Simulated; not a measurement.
The compound is BO (space group Fm-3m, No. 225), taken as coordinates from a relaxation with DFT PBEsol, scalar-relativistic, plane waves, PAW; the starting structure was generated, so it need not be a known form of this composition.

```xyz
8
Lattice="3.8478 0.0000 0.0000 0.0000 3.8478 0.0000 0.0000 0.0000 3.8478" Properties=species:S:1:pos:R:3 pbc="T T T"
B     0.0000    0.0000    0.0000
O     1.9239    0.0000    0.0000
B     0.0000    1.9239    1.9239
O     1.9239    1.9239    1.9239
B     1.9239    0.0000    1.9239
O     0.0000    0.0000    1.9239
B     1.9239    1.9239    0.0000
O     0.0000    1.9239    0.0000
```

Describe the stacking along [111], with columns A (0, 0), B (1/3, 2/3), C (2/3, 1/3) of the hexagonal mesh spanned by (a − b)/2 and (b − c)/2.

B(A) – O(C) – B(B) – O(A) – B(C) – O(B) (six layers in 6.66 Å).

O layers alone: CAB, the cubic close-packed type.

B: three octahedral sites (per hexagonal cell).

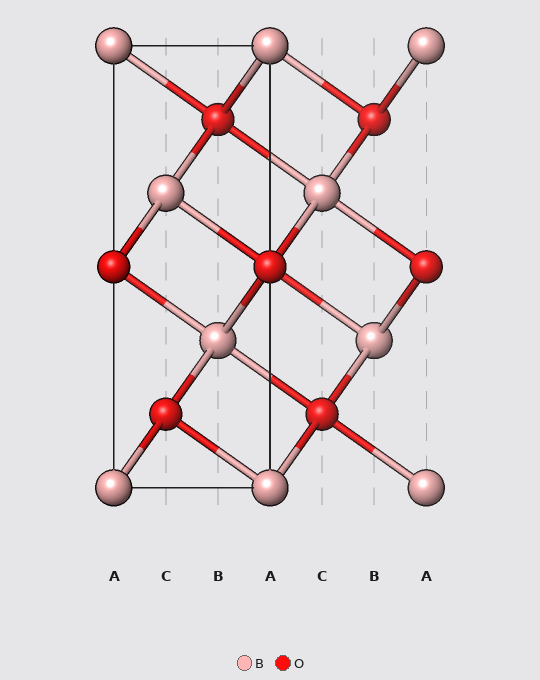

The picture looks along a close-packed row of the hexagonal mesh; [111] points upwards. The dashed lines mark the three columns A (0, 0), B (1/3, 2/3) and C (2/3, 1/3). The box is the hexagonal cell of the face-centred cubic lattice. The sequence starts with the first layer at or above the cell's origin.

Cost: a run of the PBEsol cell relaxation behind this (2 atoms in its input) needed 6.7 s on one thread (processor not recorded). The program was a development build.
